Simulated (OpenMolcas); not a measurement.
# Two attempts at CH3NSn (SMILES [CH]1=[N][SnH2]1)

Wanted: the energy of CH3NSn, revPBE/def2-TZVPP (RICD fitting, core potential, C-PCM acetonitrile).

The results are computed with OpenMolcas 26.06.

4 further runs of the same task are left out: 4 set aside as unsound or not needed.

### 1 The system as given

The species is CH3NSn (6 atoms), meant as a singlet with charge 0. As SMILES, `[CH]1=[N][SnH2]1`. Geometry: a rough force-field guess.

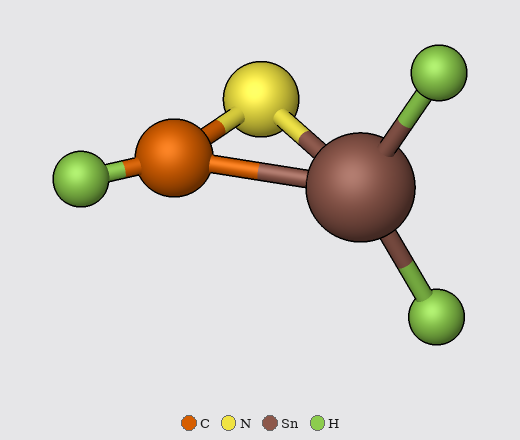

Viewed from a chosen angle; carbon orange, nitrogen yellow, tin brown, hydrogen green.

### 2 Try one

The input, input.xyz:

```xyz
6

C      0.151700    -1.252500     0.105600
N     -1.154300    -0.678400    -0.091700
Sn     0.143000     0.773800    -0.050300
H      0.775400    -2.091600     0.223200
H      0.244000     1.473700    -1.653700
H     -0.117700     1.711100     1.420700
```

The input, mol.input:

```
&GATEWAY
 COORD
 input.xyz
 BASIS
 def2-TZVPP
 GROUP
 Full
 RICD
 RF-INPUT
 PCM-Model
 Solvent=acetonitrile
 Conductor
 End of RF-Input

&SEWARD

&SCF
 CHARGE
 -1
 KSDFT
 revPBE
 PRORBITALS
 1 1
```

Launch:

```sh
export MOLCAS_MEM=1860
pymolcas mol.input > mol.log
```

What it wrote:

```text
--- Start Module: gateway ---

                                              &GATEWAY

                       available to each process: 1.9 GB of memory, 1 thread

++    Symmetry information:
      ---------------------

                    Character Table for C1

                             E
                    a        1  x, y, xy, Rz, z, xz, Ry, yz, Rx, I
--

++    Basis set information:
      ----------------------

      Basis set label: C.DEF2-TZVPP.........

      Electronic valence basis set:
      ------------------
      Associated Effective Charge   6.000000 au
      Associated Actual Charge      6.000000 au
      Nuclear Model: Point charge

      Shell  nPrim  nBasis  Cartesian Spherical Contaminant
         s      11       5        X
         p       6       3        X
         d       2       2                 X
         f       1       1                 X

[... 149 lines left out ...]
      Cartesian coordinates in angstrom:
      -----------------------------------------------------
      No.  Label        X            Y            Z
      -----------------------------------------------------
       1   C1         0.15170000  -1.25250000   0.10560000
       2   N2        -1.15430000  -0.67840000  -0.09170000
       3   SN3        0.14300000   0.77380000  -0.05030000
       4   H4         0.77540000  -2.09160000   0.22320000
       5   H5         0.24400000   1.47370000  -1.65370000
       6   H6        -0.11770000   1.71110000   1.42070000
      -----------------------------------------------------
      Nuclear repulsion energy =  118.23842432
--

++    Orbital specifications:
      -----------------------

      Symmetry species               1
                                     a
      Frozen orbitals                0
 WrInp: Error in definition of molecular charge!
 Current implementation only allows double occupations.
 Tot_Charge    :  -1.0000000000000000
 Tot_El_Charge :  -39.000000000000000
 Tot_Nuc_Charge:   38.000000000000000

--- Stop Module: scf /rc=-6 ---

.########################.
.# Non-zero return code #.
.########################.

    Timing: Wall=4.38 User=3.95 System=0.42
```

Wall time 4.8 s (1 thread of Arm Neoverse V1, shared host).

### 3 Diagnosis

The program stopped with an error.

The telling line is `WrInp: Error in definition of molecular charge`. The fault: the electron count doesn't fit the spin or reference typed: an even count needs an odd multiplicity, an odd count an even one. To mend it: change of charge default in place of -1.

### 4 Second attempt

input.xyz is that of step 2.

The input, mol.input:

```
&GATEWAY
COORD=input.xyz
BASIS=def2-TZVPP
GROUP=Full
RICD
RF-INPUT
PCM-Model
Solvent=acetonitrile
Conductor
End of RF-Input
&SEWARD
&SCF
KSDFT=revPBE
PRORBITALS=0
```

Launch:

```sh
export MOLCAS_MEM=1860
pymolcas mol.input > mol.log
```

What it wrote:

```text
--- Start Module: gateway ---
[...]
--- Stop Module: gateway /rc=_RC_ALL_IS_WELL_ ---
--- Start Module: seward ---
[...]
      Basis functions          154
--- Stop Module: seward /rc=_RC_ALL_IS_WELL_ ---
[...]
--- Start Module: scf ---
[...]
       Convergence after  19 Iterations
[...]
::    Total KS-DFT energy                            -308.8775338445
[...]
      Total spin, S                                     0.0000000000
[...]
      Total electronic charge=   38.000000
      Total            charge=   -0.000000
[...]
      Dipole Moment (debye):
      Origin of the operator (angstrom)=    0.0249    0.4657   -0.0407
                   X=  2.7480E+00               Y=  3.8548E-01               Z=  2.4966E-01           Total=  2.7862E+00
      Quadrupole Moment (debye*angstrom):
[...]
--- Stop Module: scf /rc=_RC_ALL_IS_WELL_ ---
[...]
```

Run time: 28 s. Hardware: 1 thread of Arm Neoverse V1, shared host; peak memory 0.2 GiB.

### 5 What came out

At revPBE/def2-TZVPP (RICD fitting, core potential, C-PCM acetonitrile):

| quantity | value |
| --- | --- |
| total energy | -308.87753 Eh |
| HOMO energy | -5.17 eV |
| LUMO energy | -2.92 eV |
| HOMO–LUMO gap | 2.25 eV |
